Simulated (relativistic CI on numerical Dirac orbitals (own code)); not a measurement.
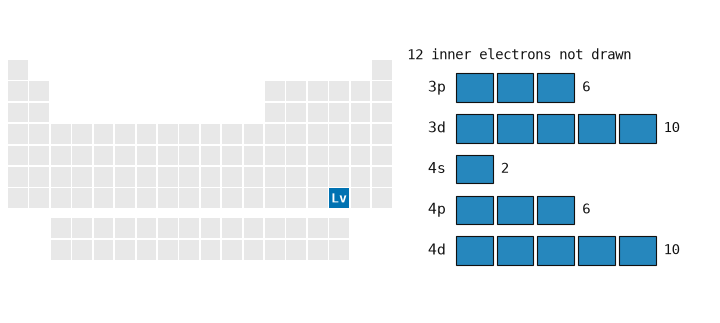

Figure 1. Left, the place of livermorium in the periodic table; right, the outer shells of the leading configuration of the lowest level: a box for each of the 2l + 1 orbitals, shaded by the share of the shell that is filled, with the electron count at the right.

**Lv⁷⁰⁺: relativistic CI calculation**

Lv⁷⁰⁺. Computed at this level: Dirac-Coulomb-Breit CI, KLI orbitals optimised for each configuration, model QED (radiative potential, 1s self-energy scaled to tabulated hydrogen-like ionisation energies), P86 correlation energy added to each configuration (relativistic CI on numerical Dirac orbitals, in-house).

Input file:
```
atom Lv  Z=116  charge=70  electrons=46
nucleus A=293  rms_radius_fm=6.1226
hamiltonian dirac-coulomb  breit=on  qed=on  c_scale=1
orbitals kli  potential=per-configuration
slater_scale 1
correlation p86
mixing on
configurations
  [Kr] 4d10
  [Kr] 4d9 4f
  [Ar] 3d10 4s2 4p5 4d10 4f
  [Kr] 4d9 5s
  [Ar] 3d10 4s 4p6 4d10 4f
  [Kr] 4d9 5p
  [Kr] 4d9 5d
  [Ar] 3d10 4s2 4p5 4d10 5s
  [Ar] 3d10 4p6 4d10 4f2
  [Ar] 3d10 4p6 4d9 4f3
  [Ar] 3d10 4p5 4d10 4f3
  [Ar] 3d10 4p6 4d9 4f2 5s
  [Ar] 3d10 4p6 4d9 4f2 5p
  [Ar] 3d10 4p6 4d9 4f2 5d
end
```

Hardware: 1 thread of Arm Neoverse N1, 16 GiB of memory available, shared host.

The run was one of a batch that the task file lists, launched with:
```bash
python <driver script> task.json out
```

The program writes its results to a structured record and prints no log; tables and figures of this report are taken from that record.

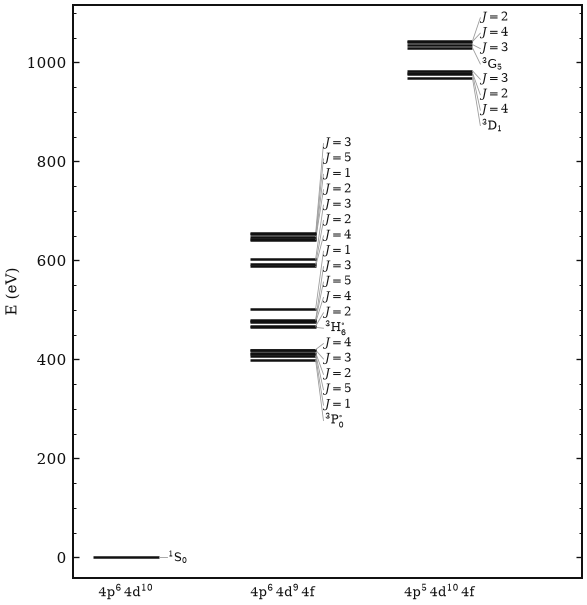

Figure 2. Level diagram of Lv⁷⁰⁺ (livermorium, Z = 116). The lowest level is 4p⁶ 4d¹⁰ ¹S₀. The first excited level, 4p⁶ 4d⁹ 4f ³P°₀, lies at 398 eV. It is also the lowest level of opposite parity. The levels are close to jj coupling (mean leading weight 64 % in LS and 99 % in jj).

| Configuration | Level | E (eV) | LS purity (%) |
| --- | --- | --- | --- |
| 4p⁶ 4d¹⁰ | ¹S₀ | 0 | 100 |
| 4p⁶ 4d⁹ 4f | ³P°₀ | 398.4 | 100 |
| 4p⁶ 4d⁹ 4f | [(4d₅/₂)⁵ 4f₅/₂] J = 1 | 406.0 | 64 |
| 4p⁶ 4d⁹ 4f | [(4d₅/₂)⁵ 4f₅/₂] J = 5 | 411.3 | 53 |
| 4p⁶ 4d⁹ 4f | [(4d₅/₂)⁵ 4f₅/₂] J = 2 | 413.6 | 52 |
| 4p⁶ 4d⁹ 4f | [(4d₅/₂)⁵ 4f₅/₂] J = 3 | 418.8 | 54 |
| 4p⁶ 4d⁹ 4f | [(4d₅/₂)⁵ 4f₅/₂] J = 4 | 419.7 | 51 |
| 4p⁶ 4d⁹ 4f | ³H°₆ | 464.5 | 100 |
| 4p⁶ 4d⁹ 4f | [(4d₅/₂)⁵ 4f₇/₂] J = 2 | 466.9 | 51 |
| 4p⁶ 4d⁹ 4f | [(4d₅/₂)⁵ 4f₇/₂] J = 4 | 474.5 | 66 |
| 4p⁶ 4d⁹ 4f | [(4d₅/₂)⁵ 4f₇/₂] J = 5 | 477.7 | 82 |
| 4p⁶ 4d⁹ 4f | [(4d₅/₂)⁵ 4f₇/₂] J = 3 | 479.0 | 48 |
| 4p⁶ 4d⁹ 4f | [(4d₅/₂)⁵ 4f₇/₂] J = 1 | 501.3 | 45 |
| 4p⁶ 4d⁹ 4f | [(4d₃/₂)³ 4f₅/₂] J = 4 | 587.8 | 83 |
| 4p⁶ 4d⁹ 4f | [(4d₃/₂)³ 4f₅/₂] J = 2 | 592.4 | 53 |
| 4p⁶ 4d⁹ 4f | [(4d₃/₂)³ 4f₅/₂] J = 3 | 602.1 | 69 |
| 4p⁶ 4d⁹ 4f | [(4d₃/₂)³ 4f₇/₂] J = 2 | 641.6 | 49 |
| 4p⁶ 4d⁹ 4f | [(4d₃/₂)³ 4f₅/₂] J = 1 | 642.7 | 74 |

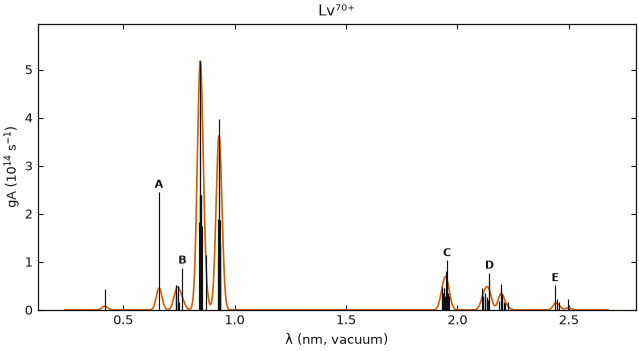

Figure 3. The stronger electric dipole lines (weighted rates gA) for Lv⁷⁰⁺ (livermorium, Z = 116). The envelope is a Gaussian of full width 0.03 nm, scaled to the tallest stick. A: 4s² 4p⁵ 4d¹⁰ 5s [(4p₃/₂)³ 5s] J = 1 → 4s² 4p⁶ 4d¹⁰ ¹S₀, 0.6616 nm, gA = 2.5×10¹⁴ s⁻¹; B: 4s² 4p⁶ 4d⁹ 5p [(4d₃/₂)³ 5p₁/₂] J = 1 → 4s² 4p⁶ 4d¹⁰ ¹S₀, 0.7655 nm, gA = 8.8×10¹³ s⁻¹; C: 4s² 4p⁶ 4d⁹ 5d [(4d₅/₂)⁵ 5d₃/₂] J = 4 → 4s² 4p⁶ 4d⁹ 5p [(4d₅/₂)⁵ 5p₁/₂] J = 3, 1.953 nm, gA = 1.0×10¹⁴ s⁻¹; D: 4s² 4p⁶ 4d⁹ 5p ³F°₄ → 4s² 4p⁶ 4d⁹ 5s ³D₃, 2.144 nm, gA = 7.7×10¹³ s⁻¹; E: 4p⁶ 4d⁹ 4f³ [(4d₅/₂)⁵ (4f₅/₂)² 4f₇/₂] J = 5 → 4p⁶ 4d¹⁰ 4f² [(4f₅/₂)²] J = 4, 2.440 nm, gA = 5.1×10¹³ s⁻¹. The strongest lettered line, A, lies in the soft X-ray region.

Results in brief:

```tsv
quantity	value
outcome	converged
lowest level	4s² 4p⁶ 4d¹⁰ ¹S₀
first excited level	4s² 4p⁶ 4d⁹ 4f ³P°₀, 3,213,403 cm⁻¹
ionisation energy	5389.240 eV
levels computed	2548
SCF iterations	101
wall time	3.2 s
```

Remarks:

Limits: only a limited list of configurations is included, so lower levels can be missing; first configuration taken from a lighter isoelectronic ion; only lines among the lowest 200 of 2548 levels are drawn, so those from 4p⁶ 4d⁹ 4f³ are incomplete.
